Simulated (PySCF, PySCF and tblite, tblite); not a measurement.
# 1,2-phenylenebisphosphine (C6H8P2): a path driven as pyramidal inversion, and NMR exchange, part 2 of 2

PySCF and tblite. Atoms count from 0. Earlier steps stand in the parts before.

### 7 Shieldings, saddle of leg 1: PBE0/pcSseg-1

What the job is given:

```
{"job": {"kind": "nmr", "xc": "PBE0", "basis": "pcSseg-1", "pop": false}, "charge": 0, "multiplicity": 1}
P     -1.817945    -1.572632     0.578596
C     -0.343105    -0.703652     0.189755
C      0.897773    -1.321550     0.365737
C      2.052580    -0.640864     0.042746
C      1.991650     0.653181    -0.455557
C      0.764199     1.272036    -0.623321
C     -0.409055     0.614311    -0.292890
P     -2.066575     1.326179    -0.517726
H     -3.046994    -1.039060     0.443960
H     -1.674469    -2.831867     1.043655
H      0.938993    -2.333998     0.746499
H      3.010313    -1.122647     0.175262
H      2.898951     1.178535    -0.712298
H      0.713658     2.278938    -1.016132
H     -2.272809     1.624950     0.835245
H     -1.637166     2.618137    -0.803530
```

Output:

```text
coarse grid: 14728 points
cycle   1  E = -915.3967414955  dE =  1.426e+00  |g| = 3.578e-01  |ddm| = 4.113e+00
cycle   2  E = -915.3786433278  dE =  1.810e-02  |g| = 4.424e-01  |ddm| = 1.114e+00
cycle   3  E = -915.4350880091  dE = -5.644e-02  |g| = 4.554e-02  |ddm| = 6.039e-01
cycle   4  E = -915.4354444529  dE = -3.564e-04  |g| = 3.253e-02  |ddm| = 1.047e-01
cycle   5  E = -915.4357224442  dE = -2.780e-04  |g| = 1.065e-02  |ddm| = 4.878e-02
cycle   6  E = -915.4357527028  dE = -3.026e-05  |g| = 2.431e-03  |ddm| = 1.345e-02
cycle   7  E = -915.4357539558  dE = -1.253e-06  |g| = 5.691e-04  |ddm| = 2.538e-03
final grid: 134080 points
cycle   8  E = -915.4831716066  dE = -2.391e-05  |g| = 7.421e-03  |ddm| = 4.862e-02
cycle   9  E = -915.4831584957  dE =  1.311e-05  |g| = 1.001e-02  |ddm| = 2.062e-02
cycle  10  E = -915.4831869253  dE = -2.843e-05  |g| = 3.691e-04  |ddm| = 1.269e-02
cycle  11  E = -915.4831869645  dE = -3.917e-08  |g| = 1.672e-04  |ddm| = 9.066e-04
cycle  12  E = -915.4831869713  dE = -6.856e-09  |g| = 6.004e-05  |ddm| = 2.533e-04
cycle  13  E = -915.4831869722  dE = -8.415e-10  |g| = 2.380e-05  |ddm| = 8.541e-05
converged SCF energy = -915.4831869722

GIAO shielding tensors (ppm)
atom      isotropic    diamagn.    paramagn.     s11        s22        s33       span
  0 P      512.675     970.648    -457.973    362.193    463.744    712.088    349.895
  1 C       47.472     260.083    -212.611    -47.776     33.535    156.656    204.432
  2 C       61.526     251.744    -190.218    -43.407     58.025    169.960    213.367
  3 C       53.779     253.920    -200.141    -55.851     38.953    178.235    234.086
  4 C       60.697     254.202    -193.505    -42.622     49.612    175.101    217.722
  5 C       47.672     252.160    -204.488    -60.442     47.433    156.026    216.467
  6 C       61.130     263.133    -202.003    -34.523     41.223    176.691    211.214
  7 P      476.197     967.349    -491.153    388.996    441.228    598.366    209.370
  8 H       25.471      29.883      -4.412     18.490     25.440     32.483     13.994
  9 H       26.546      30.330      -3.784     21.326     24.973     33.338     12.012
 10 H       24.607      32.211      -7.604     20.179     23.765     29.877      9.699
 11 H       24.474      30.267      -5.793     21.323     25.161     26.939      5.616
 12 H       24.831      30.582      -5.751     21.561     25.887     27.045      5.484
 13 H       24.241      32.894      -8.652     20.164     23.534     29.027      8.863
 14 H       27.922      29.575      -1.653     23.530     26.152     34.084     10.554
 15 H       28.024      30.101      -2.078     22.727     26.956     34.388     11.661
```

Wall time 30 s (1 thread of Arm Neoverse V2, shared host); peak memory 0.92 GiB.

This run: HOMO -5.44 eV, LUMO -0.45 eV; dipole 0.70 D.

The fields below are evaluated on a grid from the run's orbitals.

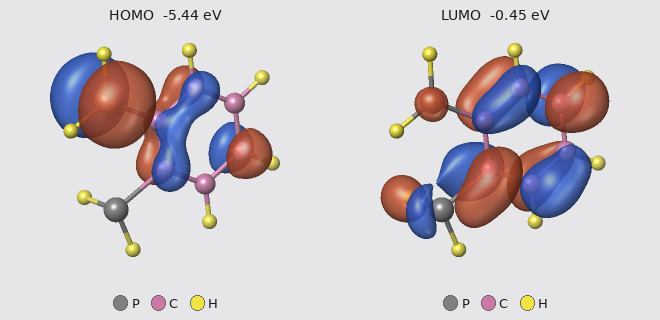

PBE0/pcSseg-1 orbitals near the gap, drawn at the value that encloses 70 % of each; the two colours are the two signs.

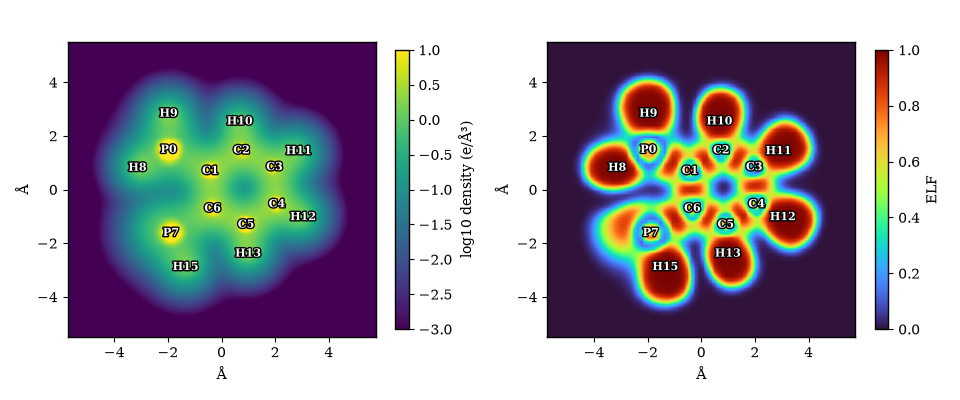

Density (left) and ELF (right) in a plane through or near 15 of the atoms.

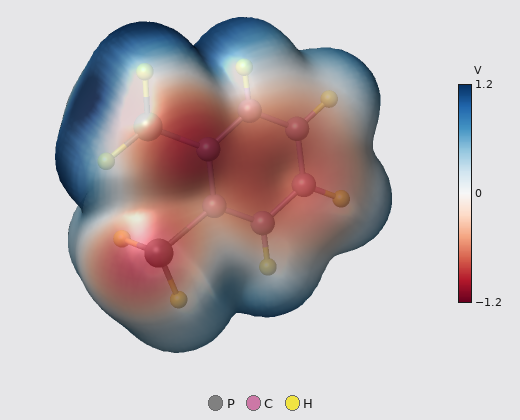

The potential that a unit positive charge feels on the 0.002 e/bohr³ surface, from -0.95 V near P0 to 1.20 V near H9.

### 8 Shieldings, end: PBE0/pcSseg-1

What the job is given:

```
{"job": {"kind": "nmr", "xc": "PBE0", "basis": "pcSseg-1", "pop": false}, "charge": 0, "multiplicity": 1}
P     -2.046916    -1.474544     0.208384
C     -0.398175    -0.722666     0.059752
C      0.813004    -1.352861     0.298304
C      1.994067    -0.657506     0.098031
C      1.968919     0.656646    -0.341495
C      0.762457     1.291784    -0.585653
C     -0.423670     0.603850    -0.383253
P     -2.099231     1.235816    -0.697665
H     -2.312842    -0.967643     1.486388
H     -1.614784    -2.695439     0.732788
H      0.832611    -2.382267     0.628946
H      2.940325    -1.145126     0.281326
H      2.895676     1.188570    -0.499571
H      0.743473     2.313306    -0.939806
H     -2.367555     1.578927     0.633173
H     -1.716931     2.543801    -1.006322
```

Output:

```text
coarse grid: 14728 points
cycle   1  E = -915.4492068957  dE =  1.327e+00  |g| = 3.237e-01  |ddm| = 4.090e+00
cycle   2  E = -915.4436056304  dE =  5.601e-03  |g| = 3.593e-01  |ddm| = 9.373e-01
cycle   3  E = -915.4792148847  dE = -3.561e-02  |g| = 4.272e-02  |ddm| = 5.086e-01
cycle   4  E = -915.4795578194  dE = -3.429e-04  |g| = 2.686e-02  |ddm| = 1.085e-01
cycle   5  E = -915.4797253011  dE = -1.675e-04  |g| = 9.119e-03  |ddm| = 3.815e-02
cycle   6  E = -915.4797482108  dE = -2.291e-05  |g| = 2.857e-03  |ddm| = 1.449e-02
cycle   7  E = -915.4797503654  dE = -2.155e-06  |g| = 2.957e-04  |ddm| = 4.312e-03
final grid: 134080 points
cycle   8  E = -915.5278080759  dE = -2.744e-05  |g| = 6.968e-03  |ddm| = 4.979e-02
cycle   9  E = -915.5277993697  dE =  8.706e-06  |g| = 8.945e-03  |ddm| = 2.033e-02
cycle  10  E = -915.5278213656  dE = -2.200e-05  |g| = 6.013e-04  |ddm| = 1.255e-02
cycle  11  E = -915.5278214237  dE = -5.805e-08  |g| = 3.808e-04  |ddm| = 1.227e-03
cycle  12  E = -915.5278214644  dE = -4.070e-08  |g| = 4.712e-05  |ddm| = 4.605e-04
cycle  13  E = -915.5278214651  dE = -6.646e-10  |g| = 1.569e-05  |ddm| = 1.266e-04
converged SCF energy = -915.5278214651

GIAO shielding tensors (ppm)
atom      isotropic    diamagn.    paramagn.     s11        s22        s33       span
  0 P      494.150     965.656    -471.506    413.108    457.218    612.124    199.016
  1 C       43.702     263.842    -220.140    -59.555     20.395    170.267    229.823
  2 C       48.809     252.097    -203.288    -58.800     45.406    159.820    218.620
  3 C       53.412     254.492    -201.081    -55.993     39.542    176.686    232.678
  4 C       53.380     254.492    -201.113    -56.055     39.505    176.689    232.744
  5 C       48.877     252.080    -203.203    -58.753     45.400    159.983    218.736
  6 C       43.595     263.821    -220.226    -59.590     20.123    170.252    229.842
  7 P      494.169     965.632    -471.464    413.217    457.067    612.222    199.005
  8 H       28.051      28.821      -0.770     23.423     25.899     34.832     11.409
  9 H       27.844      29.384      -1.540     22.385     26.570     34.578     12.193
 10 H       23.859      32.794      -8.934     19.467     23.374     28.738      9.271
 11 H       24.239      30.531      -6.291     20.707     24.974     27.037      6.329
 12 H       24.237      30.526      -6.288     20.706     24.971     27.036      6.330
 13 H       23.860      32.783      -8.923     19.471     23.377     28.732      9.261
 14 H       28.053      28.810      -0.757     23.394     25.941     34.824     11.430
 15 H       27.845      29.380      -1.535     22.386     26.567     34.583     12.197
```

It took 24 s on 1 thread of Arm Neoverse V2, shared host; peak memory 0.88 GiB.

In short: HOMO -6.74 eV, LUMO -0.62 eV; dipole 1.87 D.

### 9 The path in numbers

What the job is given:

```
{"job": {"smiles": "Pc1ccccc1P", "charge": 0, "mult": 1, "motion": "inversion", "what": "phosphorus", "atoms": [0], "drives": [{"terms": [["t", [9, 1, 8, 0], 0.3333333333333333], ["t", [1, 8, 9, 0], 0.3333333333333333], ["t", [8, 9, 1, 0], 0.3333333333333333]], "neg": true, "n": 8}], "study": "path", "level": {"kind": "nmr", "xc": "PBE0", "basis": "pcSseg-1"}, "fields": [360, 400, 800], "first": 1, "seed": 188, "kind": "path"}, "charge": 0, "multiplicity": 1}
P     -2.037679    -1.260433     0.788543
C     -0.392909    -0.642242     0.302971
C      0.812381    -1.312162     0.418615
C      1.977697    -0.690079    -0.004307
C      1.938805     0.589384    -0.532120
C      0.736498     1.274187    -0.628598
C     -0.426307     0.665612    -0.189838
P     -2.107951     1.368237    -0.225692
H     -2.388100    -1.707273    -0.485774
H     -1.614397    -2.533067     1.186056
H      0.842688    -2.312967     0.826730
H      2.920561    -1.211345     0.073353
H      2.851059     1.061255    -0.866603
H      0.707611     2.275381    -1.035921
H     -2.085695     1.824407     1.092450
H     -1.741861     2.620050    -0.731275
```

Output:

```text
stationary points (kcal/mol above the start)
  n  kind          group   xTB      DFT    lowest mode
  0  minimum      C2       0.00     0.00     125.4
  1  saddle       C1      36.81    27.81    -973.7
  2  minimum      Cs      -0.04    -0.30     125.1

GFN2-xTB energies: T/K, barrier G, reaction G (kcal/mol), k forward, k back (1/s)
 150.00    35.56    -0.14   9.77e-40    6.2e-40
 200.00    35.53    -0.15   1.24e-26   8.63e-27
 250.00    35.50    -0.16   9.64e-19   7.05e-19
 298.15    35.47    -0.16   1.25e-13   9.46e-14
 350.00    35.43    -0.18    1.1e-09   8.55e-10
 400.00    35.39    -0.19   7.67e-07   6.08e-07
 500.00    35.32    -0.20    0.00757    0.00617

PBE0/pcSseg-1 + D3(BJ) energies: T/K, barrier G, reaction G (kcal/mol), k forward, k back (1/s)
 150.00    26.56    -0.40   1.27e-26   3.35e-27
 200.00    26.53    -0.41   8.49e-17   3.06e-17
 250.00    26.50    -0.42    7.1e-11   3.08e-11
 298.15    26.47    -0.43   4.94e-07   2.41e-07
 350.00    26.43    -0.44   0.000458   0.000245
 400.00    26.39    -0.45     0.0634     0.0362
 500.00    26.32    -0.46         65       40.7
```

Barriers by level (kcal/mol; entropies in cal/(mol K)). Zero-point and thermal terms come from xTB in every row. ΔG‡ leaves symmetry out; the rate counts equivalent paths (a factor of 2); effective ΔG‡, where given, is the barrier that would give that rate by Eyring's equation alone:

```tsv
level	ΔE‡	with zero-point	ΔH‡	ΔS‡	ΔG‡ (298 K)	ΔE of reaction	k at 298 K (1/s)	effective ΔG‡
GFN2-xTB	36.81	35.60	35.70	0.8	35.47	-0.04	1.2e-13	35.06
PBE0/pcSseg-1 + D3(BJ)	27.81	26.60	26.70	0.8	26.47	-0.30	4.9e-07	26.06
```

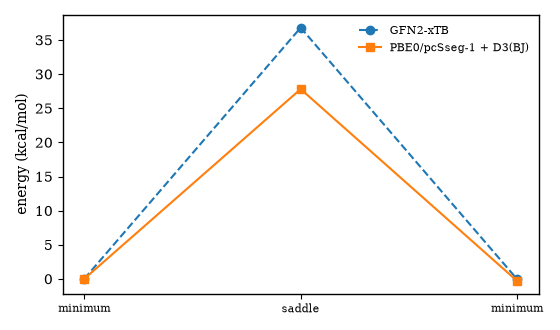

The xTB stationary points, at both levels.

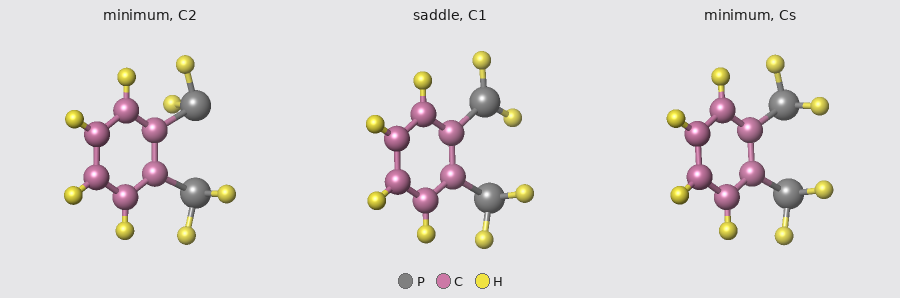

The stationary points in order.

Sites that the driver pairs across this motion, and where their lines would merge (no couplings; faster rotations or exchange between molecules can average them sooner):

```tsv
nucleus	sites: shielding (ppm)	proton frequency (MHz)	spread (Hz)	coalescence (K)	lines at 298 K
³¹P	P0, P7: 480.1; P0, P7 (end): 494.2	800	4551	608	–
¹H	H8, H14: 27.36; H8, H14 (end): 28.05	800	558	557	–
¹³C	C3, C4: 52.7; C3, C4 (end): 53.4	800	147	528	–
¹³C	C1, C6: 44.3; C1, C6 (end): 43.6	800	126	526	–
¹H	H10, H13: 24.01; H10, H13 (end): 23.86	800	121	525	–
¹H	H11, H12: 24.29; H11, H12 (end): 24.24	800	44	505	–
```

Rows that set an atom against itself at the end compare its shielding in the two forms.

### 10 Results

The summary covers parts 1 to 2.

| quantity | value |
| --- | --- |
| barrier (PBE0/pcSseg-1 + D3(BJ)) | ΔE‡ 27.8, ΔG‡(298 K) 26.5 kcal/mol |
| barrier (GFN2-xTB) | ΔE‡ 36.8 kcal/mol |
| rate at 298 K | 4.9e-07 s⁻¹ |
| end of the path | -0.3 kcal/mol from the start |
| stages that failed or stayed incomplete | 1 |

**Reading.** DFT puts the top 27.8 kcal/mol above the start (xTB: 36.8); the rate from the DFT barrier is 4.9e-07 s⁻¹ at 298 K. An error of 1.4 kcal/mol changes that rate tenfold. The moving atom is hydrogen and the barrier is narrow, so tunnelling, which is left out, should speed the exchange.
